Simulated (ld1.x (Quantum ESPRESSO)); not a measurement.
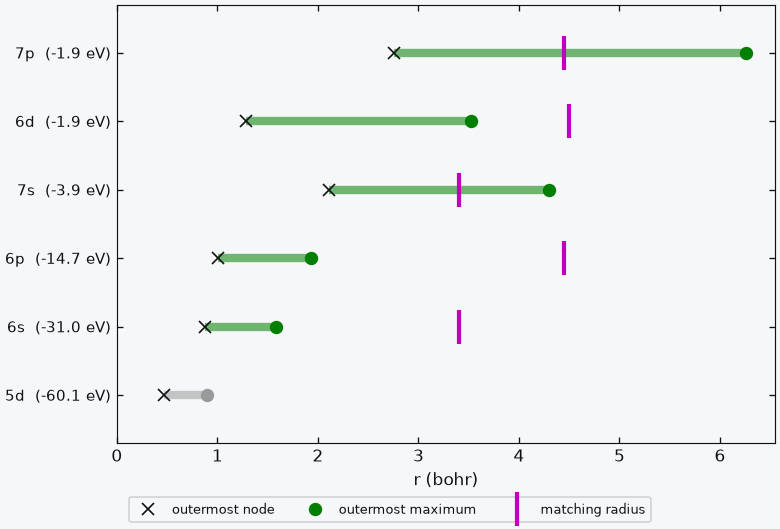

Fig. 1: Outer shells of the all-electron reference atom: each bar runs from the outermost node (or the nucleus) to the outermost maximum of u(r); the tick is the radius chosen for the pseudo-wave. Shells without a tick have no pseudo-wave of their own. Levels, nodes and maxima are from ld1.x, scalar-relativistic.

- Radii against the shells: 6s: 3.40 bohr, outside the maximum; 6p: 4.45 bohr, outside the maximum; 7s: 3.40 bohr, between node and maximum; 6d: 4.50 bohr, outside the maximum; 7p: 4.45 bohr, between node and maximum. The p channel couldn't be tested for ghost states or cutoffs, since the overlap operator isn't positive definite there.

# Run report: Fr, pseudopotential generation

System: francium (Fr, Z = 87), core [Xe] 4f14 5d10, reference valence 6s2 6p6 6d0 7s0.5 7p0 (an ion of charge +0.5), valence charge 9.
Method: ultrasoft potential, PBEsol, scalar-relativistic, made with ld1.x (Quantum ESPRESSO) 7.5.

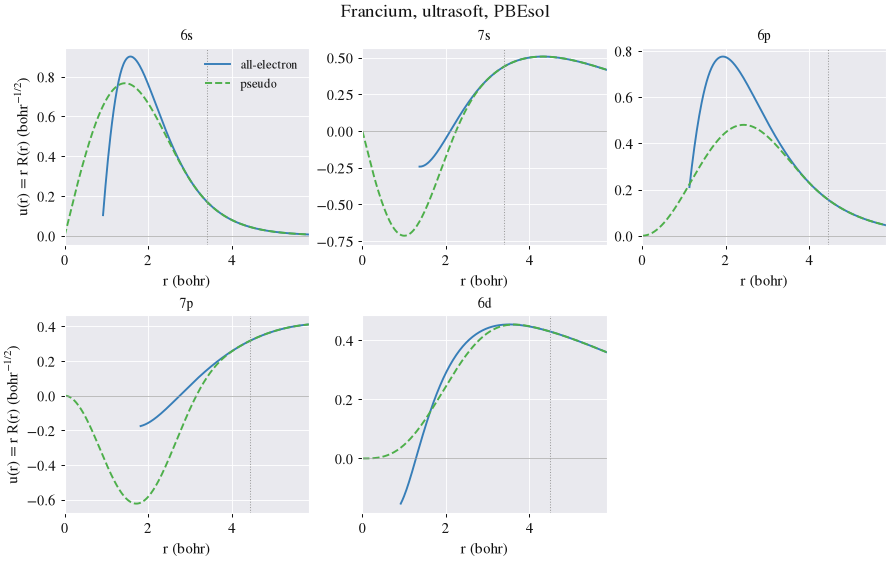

Fig. 2: Partial waves u(r) = r R(r), all-electron (solid) and pseudo (dashed). Dotted lines mark the matching radii. The innermost oscillations of some all-electron curves aren't drawn. Pseudo-waves: 6s has no node; 7s has a node at about 2.2 bohr; 6p has no node; 7p has a node at about 3.2 bohr; 6d has no node. A node in 7s and 7p is allowed, since a lower shell of the same l is also in the valence.

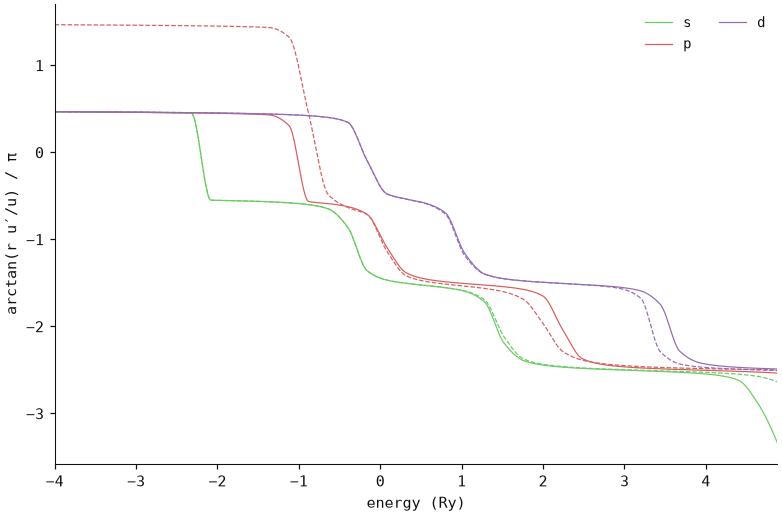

Fig. 3: Unwrapped phase arctan(r u′/u) in units of π against energy, all-electron (solid) and pseudo (dashed); the pseudo phase is matched to the all-electron one at the reference energy. Here u = r R(r). A near-vertical step is a level narrower than the spacing of the points behind the curves.

- First channel to depart above its reference energy: the p channel: its phase error passes 0.05 rad 0.1 Ry above its reference energy, against 0.9 Ry for d.
- Range over which the phases agree within 0.05 rad: s: up to about 1.2 Ry; p: between about -0.5 and -0.0 Ry; d: up to about 0.8 Ry. The potential isn't sound: its overlap operator has a negative eigenvalue, -0.94.

These pictures come from the run below.

**The input**
```
 &input
   title='Fr', zed=87., rel=1, dft='PBESOL', iswitch=3,
   config='[Rn] 6d0 7s0.5 7p0',
   nld=3, rlderiv=4.90, eminld=-4.0, emaxld=5.0, deld=0.02
 /
 &inputp
   pseudotype=3, tm=.true., lloc=-1, rcloc=3.25,
   nlcc=.false.,
   which_augfun='PSQ', rmatch_augfun_nc=.true.,
   file_pseudopw='Fr.UPF', file_wfcaegen='ae.wfc', file_wfcncgen='nc.wfc', file_beta='beta', file_chi='chi', file_wfcusgen='us.wfc'
 /
6
6S  1  0   2.00   0.00  2.90  3.40  0.0
7S  2  0   0.50   0.00  2.90  3.40  0.0
6P  2  1   6.00   0.00  4.20  4.45  0.0
7P  3  1   0.00   0.00  4.20  4.45  0.0
6D  3  2   0.00   0.00  3.65  4.50  0.0
6D  3  2   0.00   1.85  3.65  4.50  0.0
 &test
   configts(1)='6s2 6p6 6d0 7s0.5 7p0'
 /
```

**Input of the test run**
```
 &input
   title='Fr', zed=87., rel=1, dft='PBESOL', iswitch=2,
   config='[Rn] 6d0 7s0.5 7p0'
 /
 &test
   file_pseudo='Fr.UPF', nconf=8,
   configts(1)='6s2 6p6 6d0 7s0.5 7p0',
   configts(2)='6s2 6p6 6d0 7s1 7p0',
   configts(3)='6s2 6p6 6d0 7s0 7p0',
   configts(4)='6s2 6p6 6d0 7s0 7p1',
   configts(5)='6s1 6p6 6d0 7s1 7p0',
   configts(6)='6s2 6p6 6d1 7s0 7p0',
   configts(7)='6s2 6p6 6d0.5 7s0.5 7p0',
   configts(8)='6s2 6p5 6d0 7s1 7p0'
 /
```

Command:
```bash
ld1.x < Fr.in > Fr.out
```

**Output**
```
     Program LD1 v.7.5
     --------------------------- All-electron run ----------------------------

     Fr
     scalar relativistic calculation

     atomic number is 87.00
     dft =PBESOL   lsd =0 sic =0 latt =0  beta=0.20 tr2=1.0E-14
     Exchange-correlation= PBESOL
                           (   1   4  10   8   0   0   0)
     mesh =1287 r(mesh) = 100.39294 a.u. xmin = -7.00 dx = 0.01250
     1 Ry =  13.60569312 eV, c = 137.03599908

     n l     nl                  e(Ry)          e(Ha)          e(eV)
     1 0     1S 1( 2.00)     -7451.9670     -3725.9835   -101389.1761
     2 0     2S 1( 2.00)     -1363.4090      -681.7045    -18550.1248
     2 1     2P 1( 6.00)     -1152.1257      -576.0628    -15675.4685
     3 0     3S 1( 2.00)      -336.4371      -168.2186     -4577.4600
     3 1     3P 1( 6.00)      -276.9233      -138.4616     -3767.7329
     4 0     4S 1( 2.00)       -81.5079       -40.7540     -1108.9721
     4 1     4P 1( 6.00)       -62.0370       -31.0185      -844.0564
     3 2     3D 1(10.00)      -220.9415      -110.4708     -3006.0628
     5 0     5S 1( 2.00)       -16.4840        -8.2420      -224.2767
     5 1     5P 1( 6.00)       -10.7301        -5.3650      -145.9898
     4 2     4D 1(10.00)       -40.9880       -20.4940      -557.6697
     6 0     6S 1( 2.00)        -2.2794        -1.1397       -31.0134
     5 2     5D 1(10.00)        -4.4172        -2.2086       -60.0992
     4 3     4F 1(14.00)       -18.1331        -9.0665      -246.7128
     6 1     6P 1( 6.00)        -1.0803        -0.5401       -14.6982
     6 2     6D 1( 0.00)        -0.1427        -0.0714        -1.9419
     7 0     7S 1( 0.50)        -0.2896        -0.1448        -3.9402
     7 1     7P 1( 0.00)        -0.1417        -0.0708        -1.9276

     final scf error:  1.1E-15 reached in  24 iterations

     Etot =  -48504.730647 Ry,  -24252.365323 Ha, -659940.480193 eV

     Ekin =   55887.702100 Ry,   27943.851050 Ha,  760390.924117 eV
     Encl = -121882.620050 Ry,  -60941.310025 Ha,-1658297.525430 eV
     Eh   =   18333.534282 Ry,    9166.767141 Ha,  249440.441296 eV
     Exc  =    -843.346978 Ry,    -421.673489 Ha,  -11474.320177 eV

     normalization and overlap integrals

     s(1S/1S) =  1.000000  <r> =   0.0148  <r2> =    0.0003  r(max) =   0.0090
     s(2S/2S) =  1.000000  <r> =   0.0622  <r2> =    0.0046  r(max) =   0.0528
     s(2P/2P) =  1.000000  <r> =   0.0572  <r2> =    0.0040  r(max) =   0.0443
     s(3S/3S) =  1.000000  <r> =   0.1605  <r2> =    0.0295  r(max) =   0.1491
     s(3P/3P) =  1.000000  <r> =   0.1635  <r2> =    0.0310  r(max) =   0.1491
     s(4S/4S) =  1.000000  <r> =   0.3502  <r2> =    0.1383  r(max) =   0.3317
     s(4P/4P) =  1.000000  <r> =   0.3752  <r2> =    0.1598  r(max) =   0.3531
     s(3D/3D) =  1.000000  <r> =   0.1484  <r2> =    0.0258  r(max) =   0.1220
     s(5S/5S) =  1.000000  <r> =   0.7495  <r2> =    0.6281  r(max) =   0.7023
     s(5P/5P) =  1.000000  <r> =   0.8475  <r2> =    0.8071  r(max) =   0.7859
     s(4D/4D) =  1.000000  <r> =   0.3915  <r2> =    0.1765  r(max) =   0.3576
     s(6S/6S) =  1.000000  <r> =   1.7601  <r2> =    3.4741  r(max) =   1.5826
     s(5D/5D) =  1.000000  <r> =   1.0345  <r2> =    1.2222  r(max) =   0.9018
     s(4F/4F) =  1.000000  <r> =   0.3972  <r2> =    0.1864  r(max) =   0.3156
     s(6P/6P) =  1.000000  <r> =   2.2477  <r2> =    5.7284  r(max) =   1.9330
     s(6D/6D) =  1.000000  <r> =   5.0300  <r2> =   30.8046  r(max) =   3.5222
     s(7S/7S) =  1.000000  <r> =   5.0588  <r2> =   28.9698  r(max) =   4.3021
     s(7P/7P) =  1.000000  <r> =   7.3424  <r2> =   60.9428  r(max) =   6.2594

     ------------------------ End of All-electron run ------------------------

     --------------------- Generating US pseudopotential ---------------------

      Generating local potential from pseudized AE potential:
      Matching radius rcloc =   3.2500

      Local pseudo, rcloc= 3.268 Estimated cut-off energy=     2.29 Ry
      Wfc-us  6S rcutus= 3.435  Estimated cut-off energy=     4.92 Ry
      Wfc-us  7S rcutus= 3.435  Estimated cut-off energy=    10.04 Ry
      Wfc-us  6P rcutus= 4.411  Estimated cut-off energy=     4.56 Ry
      Wfc-us  7P rcutus= 4.411  Estimated cut-off energy=     8.56 Ry
      Wfc-us  6D rcutus= 4.523  Estimated cut-off energy=     5.51 Ry
      Wfc-us  6D rcutus= 4.523  Estimated cut-off energy=     6.46 Ry

      Problem with multipole  5  2:  5  2 l3=  4     -0.0000460
      Problem with multipole  6  2:  6  2 l3=  4     -0.0000164

     Q pseudized with Bessel functions
     Expected ecutrho=      34.5923 due to l1=  2   l2=  2

     ------------------- End of pseudopotential generation -------------------

     --------------------------- All-electron run ----------------------------

     Fr
     scalar relativistic calculation

     atomic number is 87.00
     dft =PBESOL   lsd =0 sic =0 latt =0  beta=0.20 tr2=1.0E-14
     Exchange-correlation= PBESOL
                           (   1   4  10   8   0   0   0)
     mesh =1287 r(mesh) = 100.39294 a.u. xmin = -7.00 dx = 0.01250
     1 Ry =  13.60569312 eV, c = 137.03599908

     n l     nl                  e(Ry)          e(Ha)          e(eV)
     1 0     1S 1( 2.00)     -7451.9670     -3725.9835   -101389.1761
     2 0     2S 1( 2.00)     -1363.4090      -681.7045    -18550.1248
     2 1     2P 1( 6.00)     -1152.1257      -576.0628    -15675.4685
     3 0     3S 1( 2.00)      -336.4371      -168.2186     -4577.4600
     3 1     3P 1( 6.00)      -276.9233      -138.4616     -3767.7329
     4 0     4S 1( 2.00)       -81.5079       -40.7540     -1108.9721
     4 1     4P 1( 6.00)       -62.0370       -31.0185      -844.0564
     3 2     3D 1(10.00)      -220.9415      -110.4708     -3006.0628
     5 0     5S 1( 2.00)       -16.4840        -8.2420      -224.2767
     5 1     5P 1( 6.00)       -10.7301        -5.3650      -145.9898
     4 2     4D 1(10.00)       -40.9880       -20.4940      -557.6697
     6 0     6S 1( 2.00)        -2.2794        -1.1397       -31.0134
     5 2     5D 1(10.00)        -4.4172        -2.2086       -60.0992
     4 3     4F 1(14.00)       -18.1331        -9.0665      -246.7128
     6 1     6P 1( 6.00)        -1.0803        -0.5401       -14.6982
     6 2     6D 1( 0.00)        -0.1427        -0.0714        -1.9419
     7 0     7S 1( 0.50)        -0.2896        -0.1448        -3.9402
     7 1     7P 1( 0.00)        -0.1417        -0.0708        -1.9276

     final scf error:  1.1E-15 reached in  24 iterations

     Etot =  -48504.730647 Ry,  -24252.365323 Ha, -659940.480193 eV

     Ekin =   55887.702100 Ry,   27943.851050 Ha,  760390.924117 eV
     Encl = -121882.620050 Ry,  -60941.310025 Ha,-1658297.525430 eV
     Eh   =   18333.534282 Ry,    9166.767141 Ha,  249440.441296 eV
     Exc  =    -843.346978 Ry,    -421.673489 Ha,  -11474.320177 eV

     normalization and overlap integrals

     s(1S/1S) =  1.000000  <r> =   0.0148  <r2> =    0.0003  r(max) =   0.0090
     s(2S/2S) =  1.000000  <r> =   0.0622  <r2> =    0.0046  r(max) =   0.0528
     s(2P/2P) =  1.000000  <r> =   0.0572  <r2> =    0.0040  r(max) =   0.0443
     s(3S/3S) =  1.000000  <r> =   0.1605  <r2> =    0.0295  r(max) =   0.1491
     s(3P/3P) =  1.000000  <r> =   0.1635  <r2> =    0.0310  r(max) =   0.1491
     s(4S/4S) =  1.000000  <r> =   0.3502  <r2> =    0.1383  r(max) =   0.3317
     s(4P/4P) =  1.000000  <r> =   0.3752  <r2> =    0.1598  r(max) =   0.3531
     s(3D/3D) =  1.000000  <r> =   0.1484  <r2> =    0.0258  r(max) =   0.1220
     s(5S/5S) =  1.000000  <r> =   0.7495  <r2> =    0.6281  r(max) =   0.7023
     s(5P/5P) =  1.000000  <r> =   0.8475  <r2> =    0.8071  r(max) =   0.7859
     s(4D/4D) =  1.000000  <r> =   0.3915  <r2> =    0.1765  r(max) =   0.3576
     s(6S/6S) =  1.000000  <r> =   1.7601  <r2> =    3.4741  r(max) =   1.5826
     s(5D/5D) =  1.000000  <r> =   1.0345  <r2> =    1.2222  r(max) =   0.9018
     s(4F/4F) =  1.000000  <r> =   0.3972  <r2> =    0.1864  r(max) =   0.3156
     s(6P/6P) =  1.000000  <r> =   2.2477  <r2> =    5.7284  r(max) =   1.9330
     s(6D/6D) =  1.000000  <r> =   5.0300  <r2> =   30.8046  r(max) =   3.5222
     s(7S/7S) =  1.000000  <r> =   5.0588  <r2> =   28.9698  r(max) =   4.3021
     s(7P/7P) =  1.000000  <r> =   7.3424  <r2> =   60.9428  r(max) =   6.2594

     ------------------------ End of All-electron run ------------------------

     Computing logarithmic derivative in   4.90552
     Message from routine run_pseudo:
     Warning: convergence not achieved
     Computing logarithmic derivative in   4.90552
     Computing the partial wave expansion
     R is outside the sphere for l=    0 j= 0.00
     R is outside the sphere for l=    0 j= 0.00
     R is outside the sphere for l=    1 j= 0.00
     R is outside the sphere for l=    1 j= 0.00
     R is outside the sphere for l=    2 j= 0.00
     R is outside the sphere for l=    2 j= 0.00

     ---------------------- Testing the pseudopotential ----------------------

     Fr
     scalar relativistic calculation

     atomic number is 87.00   valence charge is  9.00
     dft =PBESOL   lsd =0 sic =0 latt =0  beta=0.20 tr2=1.0E-14
     mesh =1287 r(mesh) = 100.39294 xmin = -7.00 dx = 0.01250

     n l     nl             e AE (Ry)        e PS (Ry)    De AE-PS (Ry)
     1 0     6S   1( 2.00)       -2.27944       -2.27943       -0.00001
     2 1     6P   1( 6.00)       -1.08030       -1.08029       -0.00001
     3 2     6D   1( 0.00)       -0.14272       -0.14272       -0.00000
     2 0     7S   1( 0.50)       -0.28960       -0.28960       -0.00000
     3 1     7P   1( 0.00)       -0.14168       -0.14168        0.00000

     eps = 1.5E-12  iter =201

     Etot =  -48504.730647 Ry,  -24252.365323 Ha, -659940.480193 eV
     Etotps =   -39.918547 Ry,     -19.959273 Ha,    -543.119498 eV

     Ekin =       4.541311 Ry,       2.270655 Ha,      61.787681 eV
     Encl =     -73.759649 Ry,     -36.879824 Ha,   -1003.551142 eV
     Ehrt =      30.495915 Ry,      15.247957 Ha,     414.918057 eV
     Ecxc =      -5.811356 Ry,      -2.905678 Ha,     -79.067527 eV
     Epseu=       4.615232 Ry,       2.307616 Ha,      62.793433 eV

     ---------------------- End of pseudopotential test ----------------------
```

**Output of the test run (extracts)**
```
     ---------------------- Testing the pseudopotential ----------------------

     Fr
     scalar relativistic calculation

     atomic number is 87.00   valence charge is  9.00
     dft =PBESOL   lsd =0 sic =0 latt =0  beta=0.20 tr2=1.0E-14
     mesh =1287 r(mesh) = 100.39294 xmin = -7.00 dx = 0.01250

     n l     nl             e AE (Ry)        e PS (Ry)    De AE-PS (Ry)
     1 0     6S   1( 2.00)       -2.27944       -2.27943       -0.00001
     2 1     6P   1( 6.00)       -1.08030       -1.08029       -0.00001
     3 2     6D   1( 0.00)       -0.14272       -0.14272       -0.00000
     2 0     7S   1( 0.50)       -0.28960       -0.28960       -0.00000
     3 1     7P   1( 0.00)       -0.14168       -0.14168        0.00000

     eps = 6.0E-12  iter =201

     Etot =  -48504.730647 Ry,  -24252.365323 Ha, -659940.480193 eV
     Etotps =   -39.918547 Ry,     -19.959273 Ha,    -543.119498 eV

     Ekin =       4.541311 Ry,       2.270655 Ha,      61.787681 eV
     Encl =     -73.759649 Ry,     -36.879824 Ha,   -1003.551142 eV
     Ehrt =      30.495915 Ry,      15.247957 Ha,     414.918056 eV
     Ecxc =      -5.811356 Ry,      -2.905678 Ha,     -79.067527 eV
     Epseu=       4.615232 Ry,       2.307616 Ha,      62.793433 eV

     ---------------------- End of pseudopotential test ----------------------

     ---------------------- Testing the pseudopotential ----------------------

     Fr
     scalar relativistic calculation

     atomic number is 87.00   valence charge is  9.00
     dft =PBESOL   lsd =0 sic =0 latt =0  beta=0.20 tr2=1.0E-14
     mesh =1287 r(mesh) = 100.39294 xmin = -7.00 dx = 0.01250

     n l     nl             e AE (Ry)        e PS (Ry)    De AE-PS (Ry)
     1 0     6S   1( 2.00)       -2.09711       -2.09352       -0.00359
     2 1     6P   1( 6.00)       -0.89992       -0.89728       -0.00264
     3 2     6D   1( 0.00)       -0.01515       -0.01486       -0.00029
     2 0     7S   1( 1.00)       -0.15946       -0.15924       -0.00022
     3 1     7P   1( 0.00)       -0.04267       -0.04362        0.00095

     eps = 2.7E-12  iter =201

     Etot =  -48504.842411 Ry,  -24252.421205 Ha, -659942.000822 eV
     Etotps =   -40.030227 Ry,     -20.015114 Ha,    -544.638985 eV
     dEtot_ae =      -0.111764 Ry
     dEtot_ps =      -0.111680 Ry,   Delta E=      -0.000084 Ry

     Ekin =       4.874241 Ry,       2.437120 Ha,      66.317425 eV
     Encl =     -75.437546 Ry,     -37.718773 Ha,   -1026.380094 eV
     Ehrt =      32.097006 Ry,      16.048503 Ha,     436.702015 eV
     Ecxc =      -5.914945 Ry,      -2.957472 Ha,     -80.476920 eV
     Epseu=       4.351016 Ry,       2.175508 Ha,      59.198589 eV

     ---------------------- End of pseudopotential test ----------------------

     ---------------------- Testing the pseudopotential ----------------------

     Fr
     scalar relativistic calculation

     atomic number is 87.00   valence charge is  9.00
     dft =PBESOL   lsd =0 sic =0 latt =0  beta=0.20 tr2=1.0E-14
     mesh =1287 r(mesh) = 100.39294 xmin = -7.00 dx = 0.01250

     n l     nl             e AE (Ry)        e PS (Ry)    De AE-PS (Ry)
     1 0     6S   1( 2.00)       -2.48527       -2.49294        0.00767  !
     2 1     6P   1( 6.00)       -1.28238       -1.28819        0.00581  !
     3 2     6D   1( 0.00)       -0.29336       -0.29641        0.00305
     2 0     7S   1( 0.00)       -0.42902       -0.43053        0.00150
     3 1     7P   1( 0.00)       -0.23934       -0.23915       -0.00020

     eps = 8.4E-15  iter = 86

     Etot =  -48504.550557 Ry,  -24252.275278 Ha, -659938.029943 eV
     Etotps =   -39.738149 Ry,     -19.869074 Ha,    -540.665057 eV
     dEtot_ae =       0.180090 Ry
     dEtot_ps =       0.180398 Ry,   Delta E=      -0.000308 Ry

     Ekin =       3.928831 Ry,       1.964416 Ha,      53.454471 eV
     Encl =     -71.826754 Ry,     -35.913377 Ha,    -977.252773 eV
     Ehrt =      28.751716 Ry,      14.375858 Ha,     391.187025 eV
     Ecxc =      -5.697590 Ry,      -2.848795 Ha,     -77.519665 eV
     Epseu=       5.105648 Ry,       2.552824 Ha,      69.465885 eV

     ---------------------- End of pseudopotential test ----------------------
```

**Results in brief**

- outcome: generated, but the overlap operator is not positive, so unusable
- configuration tests: test run stopped at test 3 of 7 (negative rho)
- lowest eigenvalue of the overlap operator S in a Bessel basis (separate test): -0.94 (p channel); it is negative, so in a basis up to 400 Ry S is not positive definite
- density cutoff estimated by the generator: 35 Ry
- largest excitation error among the tests solved: -4.2 meV (all-electron minus pseudo) for 6s2 6p6 6d0 7s0 7p0
- range over which the phases arctan(r u′/u) at the test radius agree within 0.05 rad (a looser test near the poles than one of phase shifts): s: up to about 1.2 Ry; p: between about -0.5 and -0.0 Ry; d: up to about 0.8 Ry
- hardware: 1 CPU thread, shared host
- wall time: 2.2 s

**Notes**

The p channel couldn't be tested for ghost states or cutoffs, since the overlap operator isn't positive definite there. Warnings of the program, in the generation or the tests: convergence not achieved.
